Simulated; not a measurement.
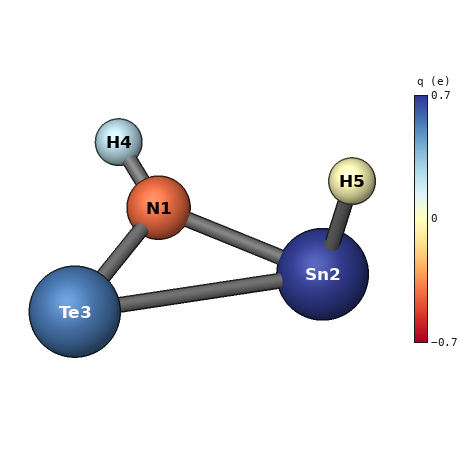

Atoms are coloured by their Mulliken charges. Charge +1, singlet. The geometry was computed by an optimisation with PBE-D4/def2-SVP. No frequency run is at hand to confirm it as a minimum. Level of theory: RKS PBE-D4/def2-SVP, core potentials on Sn, Te.

Give the Mulliken charges atom by atom.

```csv
atom,value (e)
N1,−0.41
Sn2,0.68
Te3,0.54
H4,0.22
H5,−0.03
```

Mulliken values depend strongly on the basis set and can even reverse the polarity of a bond.

The run behind this (5 atoms in its input) took 16 s on 2 threads of Arm Neoverse V2. The host was shared, so the time is rough. The program was a development build.
